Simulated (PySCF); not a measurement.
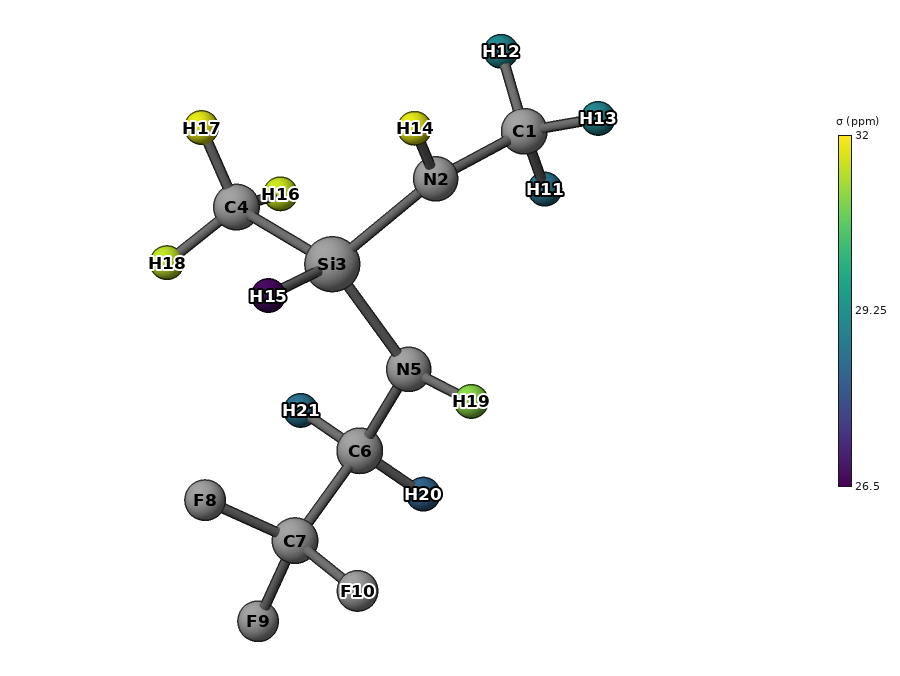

Atoms are coloured by their isotropic NMR shieldings (H only, the others grey). The computed structure is the end point of a GFN2-xTB optimisation. No frequency run is at hand to confirm it as a minimum. Properties computed with GIAO PBE0/pcSseg-1 NMR shielding, non-relativistic, gas phase (PySCF 2.14.0).

Which H atom is the most shielded (lowest chemical shift)?

Answer. H14 (31.74 ppm).

Which H atom is the least shielded (highest chemical shift)?

Answer. H15 (26.65 ppm).

How wide is the range of H shifts?

Answer. 5.09 ppm.

Give the isotropic NMR shieldings of the H atoms atom by atom.

```json
{"atom": "H11", "σ (ppm)": "28.64"}
{"atom": "H12", "σ (ppm)": "29.03"}
{"atom": "H13", "σ (ppm)": "29.01"}
{"atom": "H14", "σ (ppm)": "31.74"}
{"atom": "H15", "σ (ppm)": "26.65"}
{"atom": "H16", "σ (ppm)": "31.55"}
{"atom": "H17", "σ (ppm)": "31.73"}
{"atom": "H18", "σ (ppm)": "31.42"}
{"atom": "H19", "σ (ppm)": "31.03"}
{"atom": "H20", "σ (ppm)": "28.25"}
{"atom": "H21", "σ (ppm)": "28.58"}
```

The geometry is semi-empirical. Around Si such bond lengths and angles can be off by a tenth of an ångström or more and by several degrees, and values that hang on the shape move with them.

Time and hardware: the PBE0/pcSseg-1 NMR shielding run behind this (21 atoms in its input) took 47 s (wall time) on one thread of Arm Neoverse V2, with a peak memory of 1.1 GiB. The host was shared, so the time is rough.
